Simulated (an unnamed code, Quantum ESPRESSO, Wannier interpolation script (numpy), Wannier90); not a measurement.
# free-standing square Ni monolayer, spacing 2.976 A: anisotropy of the anomalous Hall effect

Aim: see how the Hall vector of free-standing square Ni monolayer, spacing 2.976 A follows the direction of the moments.

Calculated with the unnamed code; PBE, plane waves, spinors with spin–orbit coupling; Wannier interpolation.

## (1) Starting point

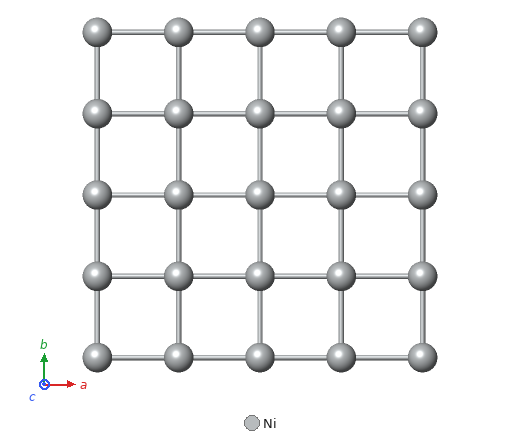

The cell as given, from above (nickel light grey). 4×4×1 cells are drawn. Some periodic images of atoms are drawn too.

The cell holds 1 atom: 1 Ni. Its edges and angles: a = 2.976 Å, b = 2.976 Å, c = 14.000 Å, α = 90.0°, β = 90.0°, γ = 90.0°. model lattice. Vacuum lies along c.

 

## (2) Self-consistent run, the unnamed code

Without spin–orbit coupling the anomalous Hall conductivity of a collinear magnet vanishes, so the run uses two-component states. It also sets the energy scale for the windows of the Wannier step. With the coupling on, the direction of the moments lowers the symmetry and decides which components may be finite. A path through the zone is solved too, as a test for the model.

Starting order: parallel moments, majority spin along (0.00, 0.00, 1.00).

File input.yaml:

```yaml
crystal:
  lattice:
    - [2.976, 0.0, 0.0]
    - [0.0, 2.976, 0.0]
    - [0.0, 0.0, 14.0]
  atoms:
    - { symbol: Ni, position: [0.0, 0.0, 0.5], spin: 1.0, spin_axis: [0.0, 0.0, 1.0] }
kpoints:
  mp_grid: { grid: [7, 7, 1] }
  band_path:
    path: [[0.0, 0.0, 0.0], [0.0, 0.5, 0.0], [0.5, 0.5, 0.0], [0.0, 0.0, 0.0]]
    npoints: 15
scf:
  occupations: { method: fermi_dirac, width: 0.05 }
  n_extra_bands: 10
  max_iter: 120
hamiltonian:
  xc: pbe
  pseudopotentials: { kind: nc_fr }
magnetization:
  noncollinear: true
  spin_orbit: true
basis:
  ecutwfc: 1070.0
output:
  write_bands: true
  eigenvalues: true
checkpoint:
  write: ck
```

The run is started by

```sh
> dft run input.yaml --threads 2 --pin off --max-ram 6144MiB --backend cpu --events-out ev --progress --plain --runs-dir out
```

Numbers of over 12 decimals in the logs are rounded to 6 here.

Output:

```text
Warning: basis.ecutwfc = 1070 eV is below the records' recommended 1333.357926 eV, and the density's cutoff is lower with it unless basis.ecutrho_ratio is high enough to keep the records' density cutoff: compare with a run at a higher cutoff
scf.n_extra_bands = 10 over 18 filled bands (N_el = 18.0): the run solves 28 bands
Engine: dft, aarch64-unknown-linux-gnu
Pseudopotentials: kind: nc_fr
[...]
k-point 0: bands = [... 14 lower, -3.7543, -3.6322, -3.2435, -2.5781, -2.5648, -2.4929, -0.8029, -0.8002, ... 6 higher]
  k-point 1: bands = [... 14 lower, -3.6877, -3.6837, -3.2002, -2.7192, -2.6292, -2.5180, -0.3859, -0.3459, ... 6 higher]
  k-point 2: bands = [... 14 lower, -3.6351, -3.3599, -3.0979, -2.9891, -2.7686, -2.5029, 0.7414, 0.8053, ... 6 higher]
  k-point 9: bands = [... 14 lower, -2.9996, -2.9404, -2.9130, -2.5179, 0.6284, 0.7301, 2.4676, 2.5193, ... 6 higher]
[key lines of the parts left out:]
SCF converged after 16 iterations
Magnetization: |M| = 0.9672 μB,  M = (+0.0000, -0.0000, +0.9672) μB
Free energy (F): -4562.273323 eV
Fermi energy:    -2.686961 eV
```

Elapsed: 48 s, on 2 threads of Arm Neoverse V2, shared host; peak memory 0.95 GiB.

This step gave:

| Quantity | Value |
| --- | --- |
| Fermi energy | -2.687 eV |
| magnetization | 0.9672 μB |

The run ends ferromagnetic, in the typed pattern.

The cutoff lies under the one recommended for these potentials, to save time; total energies need not be converged at it.

## (3) Overlaps and projections

Hall sums need up to millions of k-points, far too many to solve directly. Wannier functions carry the Hamiltonian from a coarse mesh to any point. States in the frozen window are kept exactly on the mesh, and the wide outer window gives the s and p orbitals states to project on.

Trial orbitals: Ni 4s, Ni 4p and Ni 3d (18 spinor functions). The windows are counted from the Fermi energy of the run before: outer to 38.0 eV above it, frozen to 3.0 eV.

input.yaml, the sections that differ from step 2:

```yaml
kpoints:
  mp_grid: { grid: [7, 7, 1] }
checkpoint:
  read: ck
  post_process_only: true
output:
  wannier:
    kmesh: [5, 5, 1]
    projections:
      - { species: Ni, l: s, shell: 4 }
      - { species: Ni, l: p, shell: 4 }
      - { species: Ni, l: d, shell: 3 }
    seedname: w
    disentanglement:
      window: [-6.1, 35.31]
      frozen_window: [-6.1, 0.31]
      conv_tol: 1.0e-07
      mix: 1.0
    minimise: true
    conv_tol: 1.0e-05
    max_iter: 1500
    write_tb: true
    ahc: { kmesh: [15, 15, 1], sigma_tolerance_s_per_cm: 50.0 }
# crystal, scf, hamiltonian, magnetization, basis: as in step 2
```

Output:

```text
[...]
Ni: the file doesn't list 4p, so it is added from the neutral free atom
[...]
Crystal: 1 atoms, lattice volume = 123.992 Å³
Basis set: ecut = 1070 eV, 9787 PW (Γ)
Bands: 28, of which v1, the nominal top of the filled ones, is band 18 counted from 1 (17 counted from 0)
Symmetry: 8 space group operations + 8 with time reversal
[...]
k-points: 10 of 49 (time reversal used)
[...]
Wannier search: line search 1 of at most 1500: gauge-dependent spread (as the search counts it) 8.4584168 Å², largest recent change 2.5e0 Å² and fall left 2.6e-2 Å² against conv_tol 1.0e-5 Å², 0 stops escaped
WARN: <dir> by an estimate from the overlaps, the levels of the selected subspace lie 0.025 eV from the frozen bands on average, midway between mesh points. Up to 0.02 eV counts as a good interpolation. More projections, another frozen window or a finer output.wannier.kmesh can bring them closer
[key lines of the parts left out:]
Magnetization: |M| = 0.9672 μB,  M = (+0.0000, -0.0000, +0.9672) μB
Free energy (F): -4562.273323 eV
Fermi energy:    -2.686961 eV
```

Elapsed: 5.8 min, on 2 threads; peak memory 2.3 GiB; 11 min of CPU time.

Numbers from this step:

* gauge-invariant spread: 13.43 Å²
* total spread: 17.24 Å²
* line searches of the spread: 51
* subspace iterations: 39
* mean miss of frozen states between mesh points: 0.02494 eV

The run warns that some states missed the solver's threshold; the test on the path below shows whether that reached the model.

## (4) Interpolation on dense meshes

Now the model is summed over the zone. Several meshes show the convergence; the finer ones use the symmetry of the state to skip equivalent points.

A script picks the subspace from the projections, lowers the spread by a short descent, and takes spin and orbital operators from the orthonormalised projections. Pairs of states closer than 0.02 eV are damped in the spin and orbital sums (the key broadening serves the optics alone). Meshes are rounded to multiples of the Wannier mesh, and the results are averaged over the point group, which imposes its zeros and equalities. The tops of the windows are set anew from the energies on the Wannier mesh. The cell holds 14.0 Å along the normal, vacuum included. Logs give S/cm of that cell; tables and results give the sheet's conductance, and components with a current or field along the normal have no meaning. The axis is that of the majority spin, which the programs print as a positive magnetization.

File berry.in:

```
seed = w
model = projections
fermi_energy = -2.68696
temperature = 300
threads = 2
electrons = 10
moments = 0.000 -0.000 0.953
meshes = 55 55 1  115 115 1  175 175 1
reduce_mesh = true
outer_window = -6.1 35.07
frozen_window = -6.1 0.31
subspace_iterations = 15
spread_steps = 150
start = atomic
broadening = 0.05
plane = -0.5 -0.5 -0.0  1 0 0  0 1 0
plane_points = 61
node_window = 0.2
node_mesh = 14
tight_binding_limit = true
bands_file = bands.tsv
path = 0 0 0  0 0.5 0  0.5 0.5 0  0 0 0
check_window = 1.5
```

The run is started by

```sh
> python berry.py berry.in
```

Output:

```text
Wannier interpolation of Berry-phase quantities

 bands 148, functions 18, k-points 25 (5 5 1), neighbours 6
 states in the outer window: 114 to 139; frozen: 12 to 14
 subspace: Omega_I = 13.3211 A^2 after 15 iterations; least singular value of the projections 2.15e-01; spread descent 26 steps; share on the trial orbitals 0.9628
 total spread 21.6751 A^2
   n      centre (A)                     spread (A^2)
   1    0.0000    0.0000    7.0000     1.9632
   2    0.0000    0.0000    7.0000     1.9780
   3    0.0000    0.0000    7.0000     2.8343
   4    0.0000    0.0000    7.0000     2.8688
   5    0.0000    0.0000    7.0000     1.8059
   6    0.0000    0.0000    7.0000     1.8357
[...]
sums are averaged over 16 operations of the point group (8 with time reversal)
 Fermi level of the model for 10 electrons at 300 K: -2.6940 eV (-7 meV from the typed one)

 bands on the path within 1.5 eV of the Fermi level: miss against the run's own, r.m.s. 15.4 meV, largest 203 meV (782 levels)
 model ready after 3 s

 anomalous Hall conductivity at the Fermi level (S/cm)
   mesh            T = 0: yz          zx          xy    |  T: yz          zx          xy       seconds   points summed
   55   55    1          0.0         0.0       308.8  |         0.0         0.0       338.4       0.8      3025
  115  115    1          0.0         0.0       310.8  |         0.0         0.0       337.7       0.5      1950
  175  175    1          0.0         0.0       315.6  |         0.0         0.0       337.4       1.1      4275
 mesh 55 55 1: spin Hall z:xy x:yz y:zx     112.6       0.8       2.3; orbital     114.8     -63.0    -175.2; Nernst   0.000   0.000   0.677
 mesh 115 115 1: spin Hall z:xy x:yz y:zx     113.3       0.8       2.3; orbital     114.1     -63.0    -173.7; Nernst   0.000   0.000   0.653
 mesh 175 175 1: spin Hall z:xy x:yz y:zx     113.1       0.8       2.3; orbital     114.2     -63.0    -174.0; Nernst   0.000   0.000   0.637
 without the off-diagonal position elements, mesh 115 115 1, at T:         0.0         0.0       333.9
 largest part removed by the averaging on the shifted mesh 55 55 1 (noise of model and mesh): ahc 0, shc 0, ohc 1

 at the Fermi level, T = 300 K: states below 10.000, density of states 4.530 /eV a cell
 anomalous Nernst conductivity yz zx xy (A/(m K)):     0.000     0.000     0.637
 plasma energies xx yy zz (eV):    2.888    2.888    0.000
 spin moment of the model (muB):    0.000    0.000    1.017
 orbital moment about the atoms (muB):   0.0000   0.0000   0.2443
 spin Hall conductivity ((hbar/e) S/cm); rows current, columns field
   x         0.0        0.0        0.0
             0.0        0.0        0.8
             0.0       -2.3        0.0
   y         0.0        0.0       -0.8
             0.0        0.0        0.0
             2.3        0.0        0.0
   z         0.0      113.1        0.0
          -113.1        0.0        0.0
             0.0        0.0        0.0
 orbital (atom-centred) Hall conductivity ((hbar/e) S/cm); rows current, columns field
   x         0.0        0.0        0.0
             0.0        0.0      -63.0
             0.0      174.0        0.0
   y         0.0        0.0       63.0
             0.0        0.0        0.0
          -174.0        0.0        0.0
   z         0.0      114.2        0.0
          -114.2        0.0        0.0
             0.0        0.0        0.0
[...]
curvature map on 61 x 61 points: largest |Omega| x y z (A^2)        0.0        0.0       47.8

 touching points of neighbouring bands within 0.2 eV: 23 found (0 s; the search isn't exhaustive)
    k (fractional)              lower band  E-EF (eV)  Chern number
   0.2985  -0.4889   0.0000        9      -0.135 line or unresolved
  -0.4889   0.2985   0.0000        9      -0.135 line or unresolved
  -0.2734   0.2335   0.0000       11      -0.049 line or unresolved
   0.2335  -0.2734   0.0000       11      -0.049 line or unresolved
   0.2997  -0.2070   0.0000       11      -0.014 line or unresolved
  -0.2070   0.2997   0.0000       11      -0.014 line or unresolved
  -0.1191  -0.3597   0.0000       11       0.121 line or unresolved
  -0.3597  -0.1191   0.0000       11       0.121 line or unresolved
  -0.3341  -0.3471   0.0000        9      -0.177 line or unresolved
   0.2616   0.2445   0.0000       11      -0.057 line or unresolved
   0.2445   0.2616   0.0000       11      -0.057 line or unresolved
   0.1526  -0.3405   0.0000       11       0.073 line or unresolved
  -0.3405   0.1526   0.0000       11       0.073 line or unresolved
  -0.2583  -0.2476   0.0000       11      -0.058 line or unresolved
  -0.2476  -0.2583   0.0000       11      -0.058 line or unresolved
  -0.2987  -0.4830   0.0000        9      -0.136 line or unresolved
  -0.4830  -0.2987   0.0000        9      -0.136 line or unresolved
   0.0925   0.3723   0.0000       11       0.153 line or unresolved
   0.3723   0.0925   0.0000       11       0.153 line or unresolved
  -0.3264   0.3582   0.0000        9      -0.174 line or unresolved
   0.3582  -0.3264   0.0000        9      -0.174 line or unresolved
  -0.1208   0.3589   0.0000       11       0.119 line or unresolved
   0.3589  -0.1208   0.0000       11       0.119 line or unresolved

 done after 7 s
```

Elapsed: 7.5 s, on 2 threads; peak memory 0.29 GiB; 10 s of CPU time.

The model follows the run's bands within 1.5 eV of the Fermi energy to 15 meV r.m.s. and 203 meV at worst, inside the 50 and 400 meV that were set as limits.

On the meshes from coarse to fine the Hall conductance at 300 K reads 1.223, 1.220 and 1.219 e²/h. The last step changes it by under 1 %, so at the Fermi energy the sum has settled for this model.

On the meshes from coarse to fine the spin Hall component z:xy at 300 K reads 0.407, 0.409 and 0.409 (hbar/e) e²/h. The last step changes it by under 1 %, so at the Fermi energy the sum has settled for this model.

T = 300 K, mesh [175, 175, 1]. The anomalous Hall conductivity, xy by shift of the Fermi energy, zero at the neutral filling:

| shift of the Fermi energy (eV) | anomalous Hall conductivity, xy (e²/h) |
| --- | --- |
| -1.50 | 1.53 |
| -1.25 | -1.72 |
| -1.00 | -0.371 |
| -0.75 | -1.43 |
| -0.50 | -0.636 |
| -0.25 | 0.559 |
| 0.00 | 1.22 |
| 0.25 | 0.404 |
| 0.50 | 0.129 |
| 0.75 | 0.076 |
| 1.00 | 0.05 |
| 1.25 | 0.036 |
| 1.50 | 0.027 |

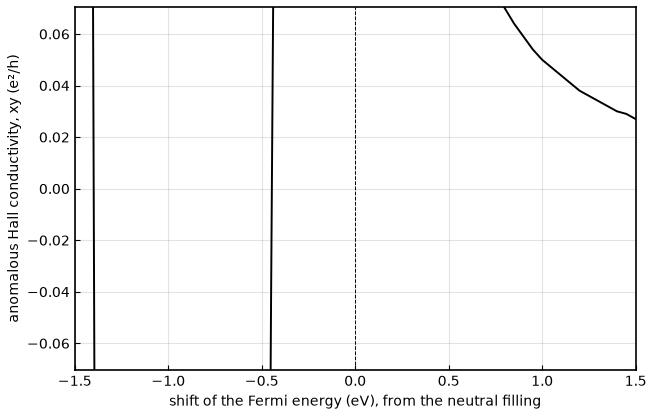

Anomalous Hall conductivity, xy against shift of the Fermi energy.

T = 300 K, mesh [175, 175, 1]. Table of spin Hall conductivity, z:xy by shift of the Fermi energy, zero at the neutral filling:

| shift of the Fermi energy (eV) | spin Hall conductivity, z:xy ((hbar/e) e²/h) |
| --- | --- |
| -1.4 | -0.464 |
| -1.2 | 0.612 |
| -1.0 | -0.073 |
| -0.8 | -0.42 |
| -0.6 | -0.792 |
| -0.4 | -0.014 |
| -0.2 | 0.485 |
| 0.0 | 0.409 |
| 0.2 | 0.072 |
| 0.4 | 0.101 |
| 0.6 | 0.0730 |
| 0.8 | 0.055 |
| 1.0 | 0.043 |
| 1.2 | 0.0350 |
| 1.4 | 0.0290 |

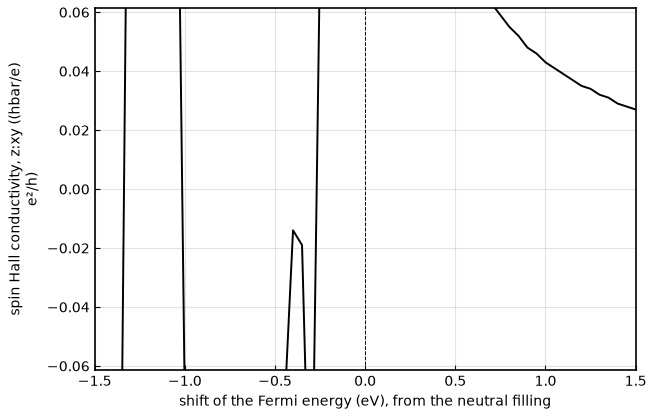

Spin Hall conductivity, z:xy against shift of the Fermi energy.

## (5) The state with spin–orbit coupling, the unnamed code

The moments are set along another axis, and the chain is run anew.

Starting order: parallel moments, majority spin along (1.00, 0.00, 0.00).

input.yaml, the sections that differ from step 3:

```yaml
crystal:
  lattice:
    - [2.976, 0.0, 0.0]
    - [0.0, 2.976, 0.0]
    - [0.0, 0.0, 14.0]
  atoms:
    - { symbol: Ni, position: [0.0, 0.0, 0.5], spin: 1.0, spin_axis: [1.0, 0.0, 0.0] }
kpoints:
  mp_grid: { grid: [7, 7, 1] }
  band_path:
    path: [[0.0, 0.0, 0.0], [0.0, 0.5, 0.0], [0.5, 0.5, 0.0], [0.0, 0.0, 0.0]]
    npoints: 15
output:
  write_bands: true
  eigenvalues: true
checkpoint:
  write: ck
# scf, hamiltonian, magnetization, basis: as in step 3
```

The run is started by

```sh
> dft run input.yaml --threads 2 --pin off --max-ram 6144MiB --backend cpu --events-out ev --progress --plain --runs-dir out
```

Output:

```text
[...]
Crystal: 1 atoms, lattice volume = 123.992 Å³
Basis set: ecut = 1070 eV, 9787 PW (Γ)
Bands: 28, of which v1, the nominal top of the filled ones, is band 18 counted from 1 (17 counted from 0)
Symmetry: 4 space group operations + 4 with time reversal
[...]
k-points: 16 of 49
Projection manifold: j_resolved (fully-relativistic pseudo-atomic orbitals)
[...]
k-point 0: bands = [... 14 lower, -3.7518, -3.6135, -3.2409, -2.5947, -2.5441, -2.4996, -0.8007, -0.8004, ... 6 higher]
  k-point 1: bands = [... 14 lower, -3.7304, -3.6220, -3.2001, -2.7168, -2.6408, -2.5093, -0.3861, -0.3439, ... 6 higher]
  k-point 2: bands = [... 14 lower, -3.6265, -3.3467, -3.1281, -2.9636, -2.7721, -2.4995, 0.7413, 0.8074, ... 6 higher]
  k-point 15: bands = [... 14 lower, -3.0475, -2.9675, -2.8621, -2.5215, 0.6274, 0.7324, 2.4672, 2.5206, ... 6 higher]
[key lines of the parts left out:]
SCF converged after 20 iterations
Magnetization: |M| = 0.9748 μB,  M = (+0.9748, +0.0000, -0.0000) μB
Free energy (F): -4562.274517 eV
Fermi energy:    -2.687007 eV
```

The job ended after 69 s (2 threads; peak memory 1 GiB).

Read from the output:

* Fermi energy: -2.687 eV
* magnetization: 0.9748 μB

The run ends ferromagnetic, in the typed pattern.

## (6) Wannier functions

The Wannier step is made anew for this run.

Trial orbitals: Ni 4s, Ni 4p and Ni 3d (18 spinor functions). The windows are counted from the Fermi energy of the run before: outer to 38.0 eV above it, frozen to 3.0 eV.

input.yaml, the sections that differ from step 5:

```yaml
kpoints:
  mp_grid: { grid: [7, 7, 1] }
checkpoint:
  read: ck
  post_process_only: true
output:
  wannier:
    kmesh: [5, 5, 1]
    projections:
      - { species: Ni, l: s, shell: 4 }
      - { species: Ni, l: p, shell: 4 }
      - { species: Ni, l: d, shell: 3 }
    seedname: w
    disentanglement:
      window: [-6.1, 35.31]
      frozen_window: [-6.1, 0.31]
      conv_tol: 1.0e-07
      mix: 1.0
    minimise: true
    conv_tol: 1.0e-05
    max_iter: 1500
    write_tb: true
    ahc: { kmesh: [15, 15, 1], sigma_tolerance_s_per_cm: 10.0 }
# crystal, scf, hamiltonian, magnetization, basis: as in step 5
```

Output:

```text
[...]
Ni: the file doesn't list 4p, so it is added from the neutral free atom
[...]
Crystal: 1 atoms, lattice volume = 123.992 Å³
Basis set: ecut = 1070 eV, 9787 PW (Γ)
Bands: 28, of which v1, the nominal top of the filled ones, is band 18 counted from 1 (17 counted from 0)
Symmetry: 4 space group operations + 4 with time reversal
[...]
k-points: 16 of 49
[...]
k-point 0: bands = [... 14 lower, -3.7518, -3.6135, -3.2409, -2.5947, -2.5441, -2.4996, -0.8007, -0.8004, ... 6 higher]
  k-point 1: bands = [... 14 lower, -3.7304, -3.6220, -3.2001, -2.7168, -2.6408, -2.5093, -0.3861, -0.3439, ... 6 higher]
  k-point 2: bands = [... 14 lower, -3.6265, -3.3467, -3.1281, -2.9636, -2.7721, -2.4995, 0.7413, 0.8074, ... 6 higher]
  k-point 15: bands = [... 14 lower, -3.0475, -2.9675, -2.8621, -2.5215, 0.6274, 0.7324, 2.4672, 2.5206, ... 6 higher]
[...]
[key lines of the parts left out:]
Magnetization: |M| = 0.9748 μB,  M = (+0.9748, -0.0000, -0.0000) μB
Free energy (F): -4562.274517 eV
Fermi energy:    -2.687007 eV
```

It took 7.1 min on 2 threads; peak memory 2.4 GiB; 14 min of CPU time.

Read from the output:

```yaml
gauge_invariant_spread: 14.34 Å²
total_spread: 19.79 Å²
line_searches_of_the_spread: 55
subspace_iterations: 81
mean_miss_of_frozen_states_between_mesh_points: 0.02403 eV
```

The run warns that some states missed the solver's threshold; the test on the path below shows whether that reached the model.

[end of part 1 of 2]

[Logs and program files are shortened in this print: banners, set-up blocks, solver, clock and traceback lines can be left out without a mark of their own.]

[Logs are printed without paths, hosts, clocks, repeated set-up lines and the standing remarks that a program may print on its own settings, such as how far it seeks lower states.]

[Hosts, paths, dates, database ids (printed as entryN), source tags and the programs' standing remarks are cut or masked in the printed files.]

[Where a cell is said to come from a database of computed structures, the database is the Materials Project.]

[Lattice constants of own cells that a recipe calls measured were typed without a cited source.]

[This study's Quantum ESPRESSO runs used version 7.5.]
